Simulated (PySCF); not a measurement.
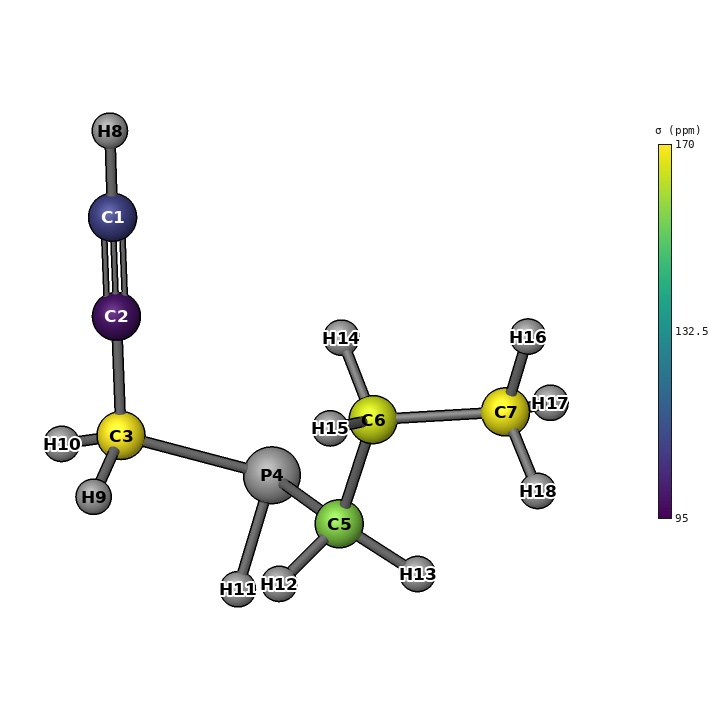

Atoms are coloured by their isotropic NMR shieldings (C only, the others grey). Geometry: an image of a reaction path computed with GFN2-xTB, not a minimum. Method: GIAO PBE0/pcSseg-1 NMR shielding, non-relativistic, gas phase (PySCF 2.14.0).

Give the isotropic NMR shieldings of the C atoms atom by atom.

```tsv
atom	σ (ppm)
C1	110.1
C2	98.9
C3	169.4
C5	156.4
C6	164.7
C7	168.0
```

Run time: the PBE0/pcSseg-1 NMR shielding run behind this (18 atoms in its input) took 21 s of wall time on one thread of Arm Neoverse V1, with a peak memory of 0.83 GiB. The host was shared, so the time is rough.
